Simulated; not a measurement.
```sh
dft run in.yaml --threads 2 --pin off --events-out ev --progress --plain --max-ram 4352MiB
```

```yaml
crystal:
  periodic: [false, false, false]
  atoms:
    - {symbol: F, position_ang: [1.536105, -1.090184, 0.818591]}
    - {symbol: C, position_ang: [0.281993, 1.128812, -0.547386]}
    - {symbol: F, position_ang: [-0.851294, -1.537484, 0.673805]}
    - {symbol: Si, position_ang: [0.207887, -0.363531, 0.223103]}
    - {symbol: H, position_ang: [-0.689984, 1.500664, -0.900657]}
basis:
  gaussian: {orbitals: "def2-TZVPPD.json"}
total_charge: -1
hamiltonian: {xc: {name: wB97M-V}}
```

Work out the structure from the coordinates.

It has 5 atoms: 1 carbon, 1 hydrogen, 2 fluorine and 1 silicon (CHF₂Si⁻). This geometry has Cs symmetry. All atoms lie on one plane. Coordination: 1 C bent; 1 Si trigonal planar.

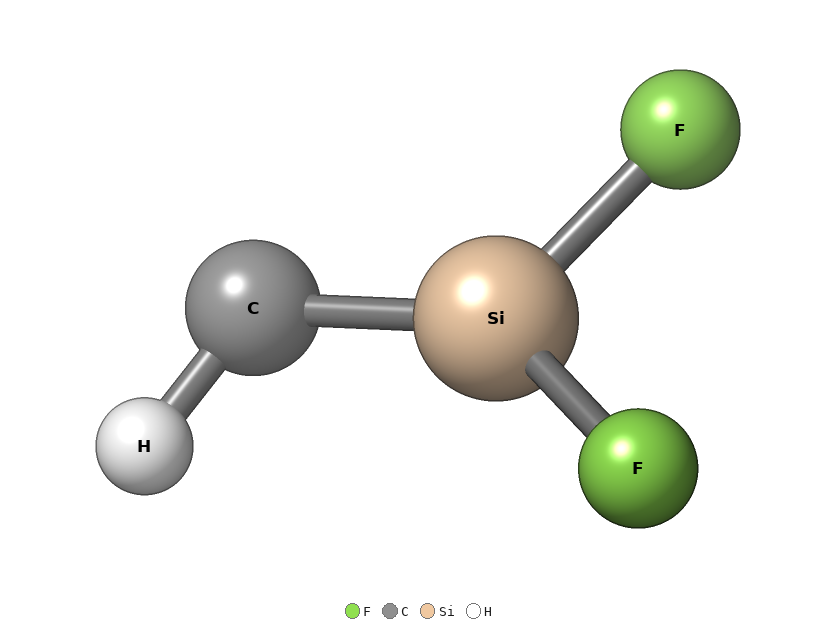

Time and hardware: the wB97M-V/def2-TZVPPD run behind this (5 atoms in its input) took 11 s of wall time on 2 threads of Arm Neoverse V1. The host was shared, and the program was a development build.
